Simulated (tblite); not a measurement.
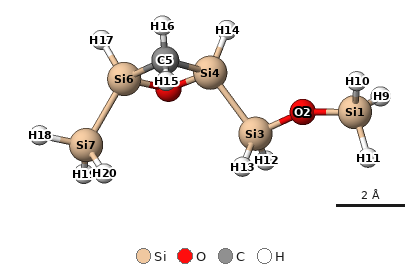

**Figure 1.** The structure as given in the input (ball-and-stick view, seen on its broad side; atoms are numbered from 1 in the order of the input). Bond lengths as drawn: C–H 1.09 Å, C–Si 1.92 to 1.93 Å, H–Si 1.46 to 1.48 Å, O–Si 1.62 to 1.67 Å and Si–Si 2.27 to 2.29 Å.

Run report: CH12O2Si5, frequency calculation

- system: CH12O2Si5
- method: GFN2-xTB harmonic vibrations, gas phase (tblite 0.8.0)

The input
```
{"job": {"kind": "ir", "xc": "GFN2-xTB", "basis": "xTB"}, "charge": 0, "multiplicity": 1}
Si     4.286963    -0.322475     1.062765
O      2.691498    -0.443429     0.824315
Si     1.116694    -0.334778     1.210071
Si     0.072143    -1.121451    -0.650605
C     -0.767362     0.115034    -1.865767
Si    -2.396244    -0.616527    -1.155661
Si    -3.711414     0.722974     0.153073
O     -1.462031    -1.571382    -0.159573
H      4.766324    -1.678777     1.313503
H      4.801945     0.241611    -0.181716
H      4.538127     0.552348     2.206322
H      0.942563    -1.079065     2.466274
H      0.873264     1.078703     1.558763
H      0.596449    -2.262993    -1.416222
H     -0.598357     1.171435    -1.669855
H     -0.587608    -0.049484    -2.923908
H     -3.007894    -1.532143    -2.124999
H     -4.875902     1.165563    -0.623191
H     -4.244256     0.085818     1.361232
H     -3.040050     1.947685     0.612142
```

The first line tells a small driver script what to run in tblite; the rest is the geometry in Å.

Hardware: 1 CPU thread, shared host.

Launch command:
```bash
OMP_NUM_THREADS=1 python <driver script> task.json out
```

Log
```
mode    cm-1     km/mol
  1     -17.0      0.07
  2      18.6      0.02
  3      29.5      0.03
  4      32.7      0.01
  5      54.5      0.27
  6      60.9      1.83
  7     100.9      0.45
  8     124.3      3.13
  9     132.5      1.37
 10     155.7      1.29
 11     212.5     22.58
 12     354.4     19.79
 13     411.7     35.16
 14     437.2     51.00
 15     461.5     63.97
 16     478.3      6.16
 17     522.9      5.28
 18     533.1      9.51
 19     565.6      7.20
 20     577.5     28.82
 21     598.3      9.79
 22     614.3    253.41
 23     617.7     75.21
 24     621.8    260.84
 25     643.7      9.91
 26     655.9    425.77
 27     707.4    507.77
 28     747.5    576.74
 29     754.8    194.97
 30     760.1     58.25
 31     769.3    176.18
 32     783.9    204.38
 33     795.9    260.08
 34     802.0    207.51
 35     811.5    242.99
 36     816.2    209.62
 37     822.6     88.31
 38     831.4    293.18
 39     904.8      4.46
 40    1051.4     37.95
 41    1089.4    657.56
 42    1459.3      6.14
 43    2117.9    231.45
 44    2163.4    358.67
 45    2179.5    183.64
 46    2187.8     52.60
 47    2202.7    629.71
 48    2220.2    460.65
 49    2232.5    237.42
 50    2261.5    404.53
 51    2274.0    398.68
 52    2287.6     89.92
 53    2993.9     29.10
 54    3014.5     16.79
```

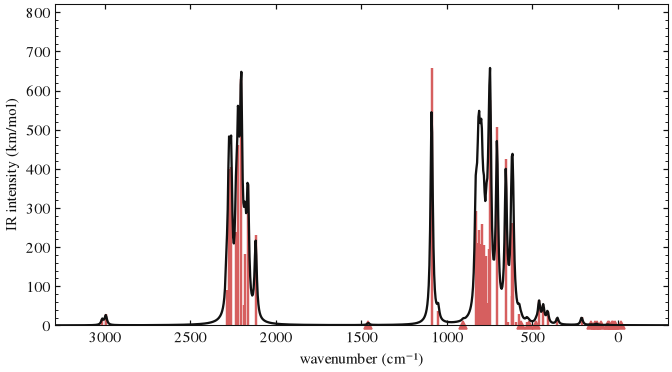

**Figure 2.** Harmonic infrared spectrum, unscaled: sticks (degenerate modes added up, dark ones marked on the axis) with a Lorentzian envelope of 16 cm⁻¹ full width, scaled to the tallest stick; imaginary modes are drawn at negative wavenumbers. 54 modes from 17i to 3014 cm⁻¹, 1 imaginary beyond 8i (17i cm⁻¹): not a clean minimum; so soft a mode can be a shallow saddle, an incomplete relaxation or noise of the force constants. The strongest line is at 1089 cm⁻¹ (658 km/mol).

Summary

```json
{"quantity": "outcome", "value": "converged"}
{"quantity": "total energy", "value": "−685.8215 eV"}
{"quantity": "zero-point energy", "value": "72.9920 kcal/mol"}
{"quantity": "wall time", "value": "2.3 s"}
{"quantity": "peak memory", "value": "0.18 GiB"}
```

Hardware used: one thread of Intel Xeon at 2.7 GHz. The machine was shared with other jobs.
